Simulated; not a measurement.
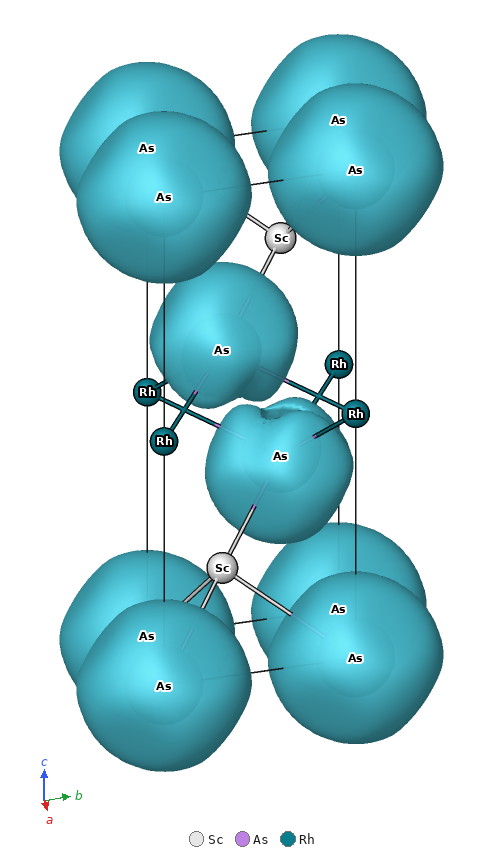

The picture shows: Sc$_{2}$As$_{3}$Rh. Isosurface of the electron localisation function at 0.55 (cyan), seen at an oblique angle. Only the valence region is drawn (cores and ρ < 0.01 e/Å³ removed). Sticks mark near contacts.

Space group P-3m1 (the run itself found P1); a cell that goes back to a database of computed crystals (as listed there, or changed since), not necessarily the ambient phase; started from the Eu2H3Cl-164 prototype, which need not be the ambient phase; changed on purpose from its base cell (shaken); computed without spin polarisation.

All numbers below come from an electronic-structure code, DFT, PBEsol, plane waves, PAW.

In a PAW calculation such maps are meaningful between the atoms, not at the nuclei.

Where are the electrons localised?

At this value the surface marks out three regions wrapped around As (the valence shell of each), counted in one cell of 6 atoms. Any copies at cell faces, edges or corners count once.

Values along some short contacts:
As–Rh (2.50 Å): the ELF is about 0.40 at the midpoint. Sc–As (2.68 Å): the ELF is about 0.35 at the midpoint.

Time and hardware: the PBEsol relaxation behind this (6 atoms in its input) took 72 s of wall time on 2 threads of Arm Neoverse V1, with a peak memory of 0.51 GiB. Launch command: `dft run input.yaml --threads 2 --pin off --max-ram 2211MiB --backend cpu --events-out ev --progress --plain --runs-dir out`. The host was shared, so the time is rough. The program was a development build.
